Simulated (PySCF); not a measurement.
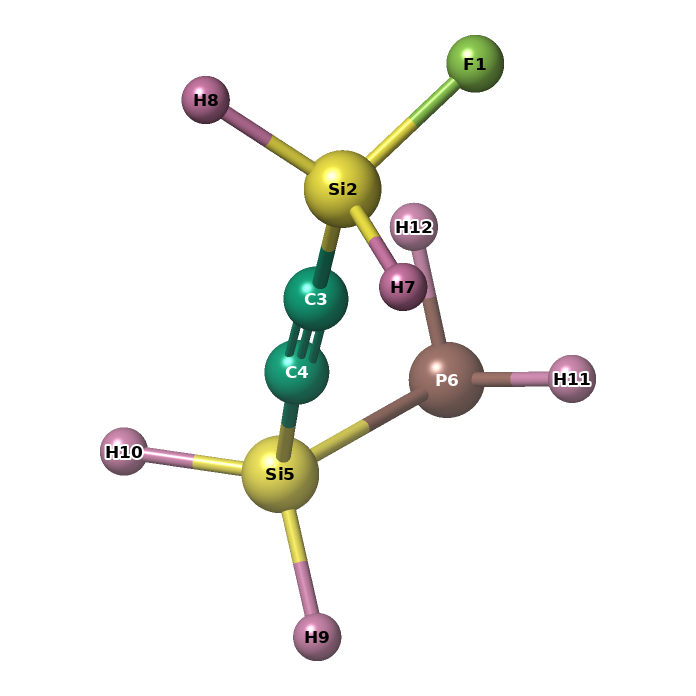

The computed structure is the end point of a GFN2-xTB optimisation. No frequency run is at hand to confirm it as a minimum. Method: B3LYP/pcJ-1 indirect spin-spin coupling, non-relativistic, gas phase (PySCF 2.14.0). Isotopes: 13C, 19F, 1H, 31P, 29Si.

Give the spin–spin coupling constants of these pairs, with the number of bonds between them: F1/Si2, Si2/C3, Si2/H7, C4/Si5, Si5/H9, Si5/P6, P6/H11, P6/H10, Si2/Si5.

```json
{"pair": "F1, Si2", "bonds apart": "1", "J (Hz)": "373.2"}
{"pair": "Si2, C3", "bonds apart": "1", "J (Hz)": "−100.7"}
{"pair": "Si2, H7", "bonds apart": "1", "J (Hz)": "−272.9"}
{"pair": "C4, Si5", "bonds apart": "1", "J (Hz)": "−76.0"}
{"pair": "Si5, H9", "bonds apart": "1", "J (Hz)": "−242.0"}
{"pair": "Si5, P6", "bonds apart": "1", "J (Hz)": "60.2"}
{"pair": "P6, H11", "bonds apart": "1", "J (Hz)": "201.9"}
{"pair": "P6, H10", "bonds apart": "2", "J (Hz)": "34.8"}
{"pair": "Si2, Si5", "bonds apart": "3", "J (Hz)": "2.1"}
```

Density functionals are unreliable for couplings to fluorine, so those rows may be far off.

The geometry is semi-empirical. Around P, Si such bond lengths and angles can be off by a tenth of an ångström or more and by several degrees, and values that hang on the shape move with them.

Timing: the B3LYP/pcJ-1 indirect spin-spin coupling run behind this (12 atoms in its input) needed 1.8 min of wall time on one thread of Arm Neoverse N1, with a peak memory of 0.93 GiB. The host was shared, so the time is rough.
